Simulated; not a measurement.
**Band gap of GaS/GaS (GaSe type bilayer) from density functionals to GW**

Which level of theory is worth its cost for the gap of GaS/GaS (GaSe type bilayer)?

Program: an electronic-structure code. Level of theory: density functionals, hybrids and G0W0, plane waves, PAW. Results are calculated unless marked as measured.

## (1) Starting point

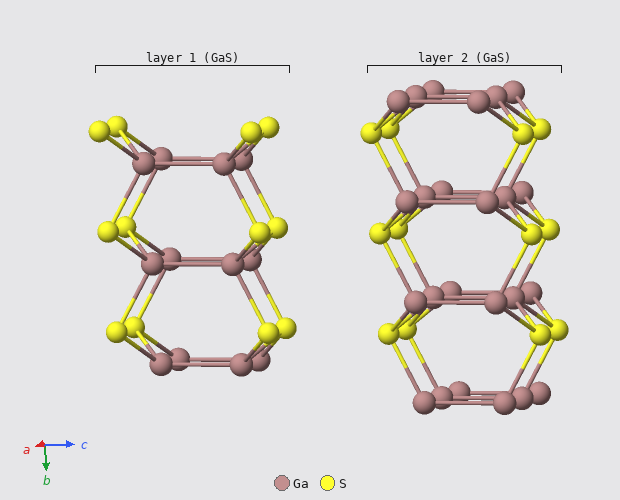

The starting structure, seen from the side, with the c axis across the page (gallium pink, sulfur yellow). 2×3×1 cells are drawn. Some periodic images of atoms are drawn too.

The cell holds 8 atoms: 4 Ga and 4 S. Cell: a = 3.591 Å, b = 3.591 Å, c = 49.100 Å, α = 90.0°, β = 90.0°, γ = 120.0°. Regions: layer 1 (GaS), 4 atoms (2 Ga and 2 S); layer 2 (GaS), 4 atoms (2 Ga and 2 S). Vacuum lies along c.

The structure was relaxed with PBE-D3(BJ). The runs that relaxed it are not among those shown. The Coulomb interaction is cut off across the vacuum.

## (2) PBE on the 6×6×1 mesh

Levels along a band path, at the cheap level, show where the edges lie and whether the meshes to come will hold them.

This step: DFT, PBE, plane waves, PAW; PAW set soft_1.

input.yaml

```yaml
crystal:
  lattice:
    - [3.5909812061, 0.0, 0.0]
    - [-1.795490603, 3.109880949, 0.0]
    - [0.0, 0.0, 49.1]
  atoms:
    - { symbol: Ga, position: [0.3333333333, 0.6666666667, 0.4404064274] }
    - { symbol: Ga, position: [0.3333333333, 0.6666666667, 0.3905247651] }
    - { symbol: S, position: [0.6666666667, 0.3333333333, 0.4626274404] }
    - { symbol: S, position: [0.6666666667, 0.3333333333, 0.3682742222] }
    - { symbol: Ga, position: [0.0, 0.0, 0.6094752349] }
    - { symbol: Ga, position: [0.0, 0.0, 0.5595935726] }
    - { symbol: S, position: [0.6666666667, 0.3333333333, 0.6317257778] }
    - { symbol: S, position: [0.6666666667, 0.3333333333, 0.5373725596] }
  periodic: [true, true, false]
kpoints:
  mp_grid: { grid: [6, 6, 1] }
  band_path:
    path:
      - [0, 0, 0]
      - [0.5, 0, 0]
      - [0.3333333333333, 0.3333333333333, 0]
      - [0, 0, 0]
    npoints: 10
hamiltonian:
  xc: pbe
  pseudopotentials: { kind: paw, paw: { folder: soft_1 } }
scf:
  occupations: { method: fermi_dirac, width: 0.02 }
  n_extra_bands: 6
output:
  eigenvalues: true
  write_density: true
  write_potential: true
  elf: true
  volumetric_format: npy
```

The run is started by

```console
> dft run input.yaml --threads 4 --pin off --max-ram 17510MiB --backend cpu --events-out ev --progress --plain --runs-dir out
```

Numbers of over 12 decimals in the logs are rounded to 6 here.

Output:

```text
scf.n_extra_bands = 6 over 38 filled bands (N_el = 76.0): the run solves 44 bands
Engine: dft, aarch64-unknown-linux-gnu
Pseudopotentials: kind: paw
Pseudopotential: Ga, paw, valence charge 13, recommended cutoff 420 eV (normal), soft_1/Ga.paw
Pseudopotential: S, paw, valence charge 6, recommended cutoff 420 eV (normal), soft_1/S.paw
Functional definition: PBE
  parameter kappa = 0.804
  parameter beta = 0.066725
  exchange = pbe_x(kappa = kappa, mu = beta*pi^2/3)
  correlation = pbe_c(beta = beta)
Crystal: 8 atoms, lattice volume = 548.325 Å³
Basis set: ecut = 420 eV, 10533 PW (Γ)
Bands: 44, of which v1, the nominal top of the filled ones, is band 38 counted from 1 (37 counted from 0)
Symmetry: 12 space group operations
Space group: P-3m1 (ITA 164), of the structure as read, at distance tolerance 8.2e-5 Å
k-points: 7 of 36
Non-local potential: Ga, projectors of the file, l = 0: 2, l = 1: 2, l = 2: 3, l = 3: 1
Non-local potential: S, projectors of the file, l = 0: 2, l = 1: 2, l = 2: 1
PAW form: soft (Blöchl's): semilocal exchange-correlation on the pseudo side does not see the compensation charge
PAW one-centre angular grid: Ga, 590 points (default); XC on 64 Gauss nodes
PAW one-centre angular grid: S, 110 points (default); XC on 64 Gauss nodes
Initial density: superposition of atomic densities (neutral atoms: chi_scale 0, normalization atom)
Initial wavefunctions: pseudopotential atomic-orbital guess
Functional: x = pbe(κ = 0.804, μ = 0.219515), c = pbe(β = 0.066725)
SCF iter   1: F=—  HF=-18746.431055 eV  |F-HF|=—  |Δ(HF+E_count)|=         —  Δρ=2.46e-2  dr2=3.80e0  ethr=3.10e-3  ⟨swp⟩=12.4  Hψ=1845  notcnv=0
preconditioner: auto → Resta (q_TF=auto, 1.963 Å⁻¹)  ε∞=2.1  [insulator: Δε(μ)=2.436 eV  Ē_g=13.327 eV  σ=0.020 eV  W_gap=1.00  n_scr=30 (ndim 8)  ℏωp=13.8 eV  f_vac=0.661  D(μ)=0.00/eV (n_scr^D=0)  ε∞_Penn≈2.1  vacuum switching on, ρ_ref=1.3e-2 e/Å³]
SCF iter   2: F=—  HF=-18745.609146 eV  |F-HF|=—  |Δ(HF+E_count)|=   8.22e-1  Δρ=1.30e-2  dr2=7.34e-1  ethr=3.10e-3  ⟨swp⟩=5.0  Hψ=810  notcnv=0  defer=14
SCF iter   3: F=—  HF=-18745.557940 eV  |F-HF|=—  |Δ(HF+E_count)|=   5.12e-2  Δρ=5.63e-3  dr2=1.67e-1  ethr=9.66e-4  ⟨swp⟩=4.3  Hψ=666  notcnv=0  defer=14
SCF iter   4: F=—  HF=-18745.546394 eV  |F-HF|=—  |Δ(HF+E_count)|=   1.15e-2  Δρ=1.57e-3  dr2=9.40e-3  ethr=2.20e-4  ⟨swp⟩=3.7  Hψ=732  notcnv=0  defer=14
SCF iter   5: F=—  HF=-18745.547026 eV  |F-HF|=—  |Δ(HF+E_count)|=   6.33e-4  Δρ=3.40e-4  dr2=5.77e-4  ethr=1.24e-5  ⟨swp⟩=2.6  Hψ=665  notcnv=0  defer=14
SCF iter   6: F=—  HF=-18745.546869 eV  |F-HF|=—  |Δ(HF+E_count)|=   1.57e-4  Δρ=1.50e-4  dr2=2.43e-4  ethr=7.59e-7  ⟨swp⟩=3.0  Hψ=759  notcnv=0  defer=14
SCF iter   7: F=—  HF=-18745.546983 eV  |F-HF|=—  |Δ(HF+E_count)|=   1.14e-4  Δρ=9.29e-5  dr2=3.33e-4  ethr=3.20e-7  ⟨swp⟩=3.1  Hψ=618  notcnv=0  defer=14
SCF iter   8: F=—  HF=-18745.546956 eV  |F-HF|=—  |Δ(HF+E_count)|=   2.71e-5  Δρ=2.52e-5  dr2=1.16e-5  ethr=3.20e-7  ⟨swp⟩=2.7  Hψ=408  notcnv=0  defer=14
SCF iter   9: F=—  HF=-18745.546978 eV  |F-HF|=—  |Δ(HF+E_count)|=   2.22e-5  Δρ=1.47e-5  dr2=1.14e-6  ethr=1.53e-8  ⟨swp⟩=3.3  Hψ=703  notcnv=0  defer=14
SCF iter  10: F=-18745.546978 eV  HF=-18745.546978 eV  |F-HF|=3.20e-8  |Δ(HF+E_count)|=   2.34e-7  Δρ=2.58e-6  dr2=4.60e-8  ethr=1.32e-10  ⟨swp⟩=14.6  Hψ=1739  notcnv=0
SCF 1 converged in 10 iterations: F = -18745.546978 eV  dr2 = 4.60e-8
[...]
NSCF: frozen V_eff on 31 k-points
WARN: The output density's exchange-correlation potential varies sharply where the density is thin. Do not read a vacuum level from v_tot or v_xc, or from such a field of the output density. On a cell that repeats whose density bears no net charge and no dipole along the vacuum's axis use v_es (v_loc + v_h of the components); under efield.dipole_correction with no amplitude use v_es + v_field, which holds any externa [...]
SCF converged after 10 iterations
Free energy (F): -18745.546978 eV
Harris-Foulkes:  -18745.546978 eV  (|F-HF|=3.20e-8)
Internal energy: -18745.546978 eV  (E = F + TS)
E sigma→0 (E₀):  -18745.546978 eV
Fermi energy:    -4.925232 eV
--- Per-component energies (eV) ---
  E_band       = -1218.481763
  E_kinetic    = 867.667016
  E_local      = -340609.096377  (includes V_loc(G=0)·N_el)
  E_nonlocal   = -233.469855
  E_hartree    = 170488.055197
  E_xc         = -607.491139
  E_vxc        = -552.668788  (∫ρ·V_xc dr)
  E_paw        = -10400.442747  (= ΣΔE_a)
  E_vpaw       = -1667.039860  (= ΣTr[D̂ρ^β])
  E_aug_tail   = -0.000837  (compensation charges beyond the density's cutoff)
  E_ewald      = 161749.231766
  E_smearing   = -0.000000  (= −TS)
  E_closure    = 0.000000  (closes the sum)
  Σ components = -18745.546978   (vs F -18745.546978, Δ=0.00e0)
--- Band table (eV; the first three rows and the last of 7) ---
  k-point 0: bands = [... 34 lower, -6.9800, -6.9800, -6.6123, -6.1023, -3.7567, -3.5081, -2.6287, -2.5739, ... 2 higher]
  k-point 1: bands = [... 34 lower, -7.3542, -7.3308, -6.4560, -6.0510, -2.7803, -2.6332, -2.3795, -2.3202, ... 2 higher]
  k-point 2: bands = [... 34 lower, -7.9339, -7.9083, -6.8035, -6.5836, -3.5808, -3.4279, -3.0471, -3.0212, ... 2 higher]
  k-point 6: bands = [... 34 lower, -7.9621, -7.6260, -7.6260, -7.6225, -3.5347, -3.5347, -2.3816, -2.3816, ... 2 higher]
```

Elapsed: 18 s, on 4 threads of Arm Neoverse N1, shared host; peak memory 1 GiB; 71 s of CPU time.

Numbers from this step:

* filled bands: 38
* gap: 2.227 eV
* valence top at: k = (0.067, 0.067, 0.000)
* conduction bottom at: M
* least direct gap: 2.346 eV
* cell height: 49.10 Å
* thickness between outer atoms: 12.94 Å
* ionisation potential (top face): 6.040 eV
* electron affinity (top face): 3.813 eV

The gap is indirect, with the least direct gap 0.12 eV higher.

## (3) PBE+SOC on the 6×6×1 mesh

Spin-orbit coupling can split or shift the edges; a non-collinear run measures by how much.

This step: DFT, PBE with spin-orbit coupling, plane waves, PAW; PAW set soft_1.

input.yaml: that of step 2 with these lines changed.

```diff
@@ -19,18 +19,17 @@
     path:
-      - [0, 0, 0]
-      - [0.5, 0, 0]
-      - [0.3333333333333, 0.3333333333333, 0]
-      - [0, 0, 0]
-    npoints: 10
+      - [0.0, 0.0, 0.0]
+      - [0.5, 0.0, 0.0]
+      - [0.3333333333, 0.3333333333, 0.0]
+      - [0.0666666667, 0.0666666667, 0.0]
+    npoints: 1
 hamiltonian:
   xc: pbe
-  pseudopotentials: { kind: paw, paw: { folder: soft_1 } }
+  pseudopotentials: { kind: paw_fr, paw: { folder: soft_1 } }
 scf:
-  occupations: { method: fermi_dirac, width: 0.02 }
-  n_extra_bands: 6
+  occupations: { method: fixed }
+  n_extra_bands: 12
+magnetization:
+  noncollinear: true
+  spin_orbit: true
 output:
   eigenvalues: true
-  write_density: true
-  write_potential: true
-  elf: true
-  volumetric_format: npy
```

Output:

```text
[...]
non-collinear run that drives no moment, with spin-orbit: no starting moment large enough to seed its density (crystal.atoms[].spin), no starting occupations that ask for one, no magnetisation constraint and no magnetic field, so the semilocal B_xc is pinned to zero
Crystal: 8 atoms, lattice volume = 548.325 Å³
Basis set: ecut = 420 eV, 10533 PW (Γ)
Bands: 88, of which v1, the nominal top of the filled ones, is band 76 counted from 1 (75 counted from 0)
Symmetry: 12 space group operations + 12 with time reversal
[...]
k-points: 7 of 36
Projection manifold: j_resolved (fully-relativistic pseudo-atomic orbitals)
[...]
SCF iter   1: F=—  HF=-18746.760256 eV  |F-HF|=—  |Δ(HF+E_count)|=         —  Δρ=2.46e-2  dr2=3.75e0  dr2_m=0.00e0 (ungated)  ethr=3.10e-3  |M|=0.00e0 ∫|m|=0.00e0 μB  |m|>n=0.0e0 m-floor=0.0e0 τ_xc=0.0e0  β_m=0.30  ⟨swp⟩=6.9  Hψ=1667  notcnv=0  defer=50
[...]
site 3: m = (+0.0000, +0.0000, +0.0000) μB, |m| = 0.0000 μB  (R = 0.97 Å)
  site 4: m = (+0.0000, +0.0000, +0.0000) μB, |m| = 0.0000 μB  (R = 0.97 Å)
  site 5: m = (+0.0000, +0.0000, +0.0000) μB, |m| = 0.0000 μB  (R = 0.97 Å)
  site 6: m = (+0.0000, +0.0000, +0.0000) μB, |m| = 0.0000 μB  (R = 0.97 Å)
  site 7: m = (+0.0000, +0.0000, +0.0000) μB, |m| = 0.0000 μB  (R = 0.97 Å)
Free energy (F): -18745.889099 eV
[...]
Internal energy: -18745.889099 eV  (E = F + TS)
E sigma→0 (E₀):  -18745.889099 eV
Fermi energy:    -6.050001 eV
[...]
--- Band table (eV; the first three rows and the last of 7) ---
  k-point 0: bands = [... 72 lower, -6.6070, -6.6070, -6.0997, -6.0997, -3.7561, -3.7561, -3.5076, -3.5076, ... 8 higher]
  k-point 1: bands = [... 72 lower, -6.4545, -6.4545, -6.0500, -6.0500, -2.7797, -2.7797, -2.6329, -2.6329, ... 8 higher]
  k-point 2: bands = [... 72 lower, -6.8026, -6.8026, -6.5828, -6.5828, -3.5806, -3.5806, -3.4277, -3.4277, ... 8 higher]
  k-point 6: bands = [... 72 lower, -7.6218, -7.6218, -7.6161, -7.6161, -3.5441, -3.5441, -3.5238, -3.5238, ... 8 higher]
[key lines of the parts left out:]
SCF converged after 10 iterations
Magnetization: |M| = 0.0000 μB,  M = (+0.0000, +0.0000, +0.0000) μB
```

The job ended after 76 s (4 threads; peak memory 2.9 GiB).

This step gave:

```
gap                             : 2.226 eV
valence top at                  : k = (0.067, 0.067, 0.000)
conduction bottom at            : M
least direct gap                : 2.344 eV
cell height                     : 49.10 Å
thickness between outer atoms   : 12.94 Å
ionisation potential (top face) : 6.038 eV
electron affinity (top face)    : 3.813 eV
```

The gap is that of PBE.

## (4) HSE06 on the 6×6×1 mesh

HSE06 mixes in a quarter of exact exchange at short range. Exchange couples all pairs of k points, which makes a full band path dear, so levels are read on the mesh and at chosen points.

This step: DFT, HSE06, plane waves, PAW; PAW set soft_1.

input.yaml: that of step 3 with these lines changed.

```diff
@@ -25,10 +25,7 @@
 hamiltonian:
-  xc: pbe
-  pseudopotentials: { kind: paw_fr, paw: { folder: soft_1 } }
+  xc: hse06
+  pseudopotentials: { kind: paw, paw: { folder: soft_1 } }
 scf:
   occupations: { method: fixed }
-  n_extra_bands: 12
-magnetization:
-  noncollinear: true
-  spin_orbit: true
+  n_extra_bands: 6
 output:
```

Output:

```text
[...]
davidson cushion auto → on  (no smearing: the cushion is to keep the highest requested band from converging to the state above it; pin scf.eigensolver.cushion to override)
Crystal: 8 atoms, lattice volume = 548.325 Å³
Basis set: ecut = 420 eV, 10533 PW (Γ)
Bands: 44, of which v1, the nominal top of the filled ones, is band 38 counted from 1 (37 counted from 0)
[... 1 set-up line as in the run before ...]
[...]
k-points: 7 of 36
[...]
k-point 0: bands = [... 34 lower, -7.6734, -7.6734, -7.2217, -6.6851, -3.3379, -3.0777, -2.2140, -2.1495, ... 2 higher]
  k-point 1: bands = [... 34 lower, -8.0791, -8.0537, -7.0736, -6.6462, -2.3104, -2.1568, -2.0214, -1.9428, ... 2 higher]
  k-point 2: bands = [... 34 lower, -8.7131, -8.6854, -7.4429, -7.2043, -3.3772, -3.2148, -2.6087, -2.5894, ... 2 higher]
  k-point 6: bands = [... 34 lower, -8.8046, -8.4328, -8.2958, -8.2958, -3.4139, -3.4139, -1.8773, -1.8773, ... 2 higher]
  the weakly bound empty levels are not read free of the cell's end (exact_exchange)
[key lines of the parts left out:]
Free energy (F): -18749.893546 eV
Fermi energy:    -6.646191 eV
```

Run time: 6.1 min. Hardware: 4 threads; peak memory 9.7 GiB.

This step gave:

- gap: 2.973 eV
- valence top at: k = (0.067, 0.067, 0.000)
- conduction bottom at: M
- least direct gap: 3.347 eV
- ionisation potential (top face): 6.631 eV
- electron affinity (top face): 3.659 eV

The gap stands +0.75 eV against PBE.

## (5) G0W0@PBE, 6×6×1 mesh, 507 empty bands, screening to 55 eV, PAW set soft_1 files

Now the one-shot GW correction: screening in the RPA, then the self-energy of the levels asked for. This step takes PAW set soft_1 files.

This step: G0W0 on PBE, plane waves, PAW; PAW set soft_1.

input.yaml: that of step 4 with these lines changed.

```diff
@@ -17,11 +17,4 @@
   mp_grid: { grid: [6, 6, 1] }
-  band_path:
-    path:
-      - [0.0, 0.0, 0.0]
-      - [0.5, 0.0, 0.0]
-      - [0.3333333333, 0.3333333333, 0.0]
-      - [0.0666666667, 0.0666666667, 0.0]
-    npoints: 1
 hamiltonian:
-  xc: hse06
+  xc: pbe
   pseudopotentials: { kind: paw, paw: { folder: soft_1 } }
@@ -29,4 +22,8 @@
   occupations: { method: fixed }
-  n_extra_bands: 6
-output:
-  eigenvalues: true
+  convergence: { dr2_threshold: 1.0e-10 }
+gw:
+  n_empty_bands: 507
+  ecut_chi: 55.0
+  qp_bands: [v2, c2]
+  qp_kpoints: band_edges
+  screening: { model: contour_deformation }
```

Output:

```text
[...]
Crystal: 8 atoms, lattice volume = 548.325 Å³
Basis set: ecut = 420 eV, 10533 PW (Γ)
Bands: 46, of which v1, the nominal top of the filled ones, is band 38 counted from 1 (37 counted from 0)
[... 1 set-up line as in the run before ...]
[...]
k-points: 7 of 36
[...]
1    40     -2.6332   -10.5174    -3.6346   -15.1821  0.7743    -1.5845    -1.6032  root
[...]
6    37     -7.6261   -15.8814     1.7959   -13.4343  0.7626    -8.2851    -8.2773  root
     6    38     -7.6225   -18.1349     2.6462   -14.9204  0.7369    -8.1984    -8.1909  root
     6    39     -3.5347    -7.3592    -3.2510   -11.0448  0.7883    -3.0974    -3.1001  root
     6    40     -3.5347    -7.3592    -3.2510   -11.0448  0.7883    -3.0974    -3.1001  root
[key lines of the parts left out:]
SCF converged after 13 iterations
Free energy (F): -18745.546978 eV
Fermi energy:    -6.051063 eV
```

The job ended after 12 min (4 threads; peak memory 4.4 GiB; 45 min of CPU time).

This step gave:

```
bands summed                                 : 545
plane waves in the screening matrix          : 503
G0W0 gap on the mesh                         : 3.253 eV
k of the valence top                         : 0, 0.1667, 0
k of the conduction bottom                   : 0, -0.5, 0
starting gap on the mesh                     : 2.238 eV
least direct G0W0 gap on the computed points : 3.723 eV
```

The gap on the mesh goes from 2.24 eV to 3.25 eV, a correction of +1.02 eV. Between the two edge states, bare exchange in place of the xc potential would open the gap by 5.95 eV, and correlation takes back 4.94 eV.

## (6) The ladder

Times are wall times on 4 threads of Arm Neoverse N1, shared host, good to a factor of about two. G0W0 rows are gaps on the mesh, lowered by the amount that the mesh misses the start's edges, a rough step that assumes the same correction there, and left as they are where G0W0 moved an edge. Each GW time includes its own self-consistent start, and the row with a band path holds that path's cost.

```tsv
level	mesh	empty bands, cutoff	gap (eV)	least direct gap (eV)	time
PBE	6×6×1	-	2.23	2.35	18 s
PBE+SOC	6×6×1	-	2.23	2.34	76 s
HSE06	6×6×1	-	2.97	3.35	6.1 min
G0W0@PBE	6×6×1	507, 55 eV	3.24	-	12 min
```

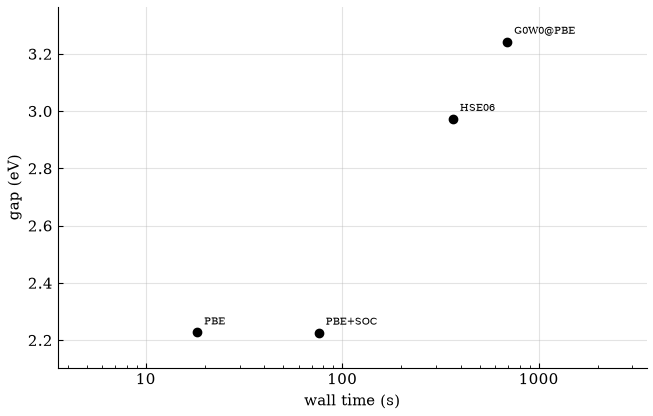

Gap against wall time for each level.

## (7) Outcome

| Property | Result |
| --- | --- |
| PBE | 2.23 eV |
| PBE+SOC | 2.23 eV |
| HSE06 | 2.97 eV |
| G0W0@PBE | 3.24 eV (545 bands) |
| how G0W0 is read | gap on the mesh, lowered by the amount that the mesh misses the start's edges, a rough step that assumes the same correction there |
| known limits | not at the basis limit; coarse mesh for a sheet; no spin-orbit coupling |

No functional comes within 0.25 eV of G0W0@PBE. Of the functionals, HSE06 lies nearest G0W0@PBE (−0.27 eV). Spin-orbit coupling changes the PBE gap by −0.001 eV; only rows marked SOC hold it. Bands and cutoff are finite, so the gap is not at the basis limit. The miss can reach some tenths of an eV and take either sign; the mesh is an error of its own. The mesh in the plane is coarse for a sheet; gap and any exciton binding can still move on denser ones.

[Paths, hosts, dates, memory and timing lines, banners, echoed tables and standing remarks are left out of the program output.]

[Logs are printed without paths, hosts, clocks, repeated set-up lines and the standing remarks that a program may print on its own settings, such as how far it seeks lower states.]

[Runs of the session that timed out or met a known fault of the program may be left out.]

[Cells called generated may have been cut or substituted from an entry of the Crystallography Open Database or the Materials Project.]

[Hosts, paths, dates, database ids (printed as entryN), source tags and the programs' standing remarks are cut or masked in the printed files.]
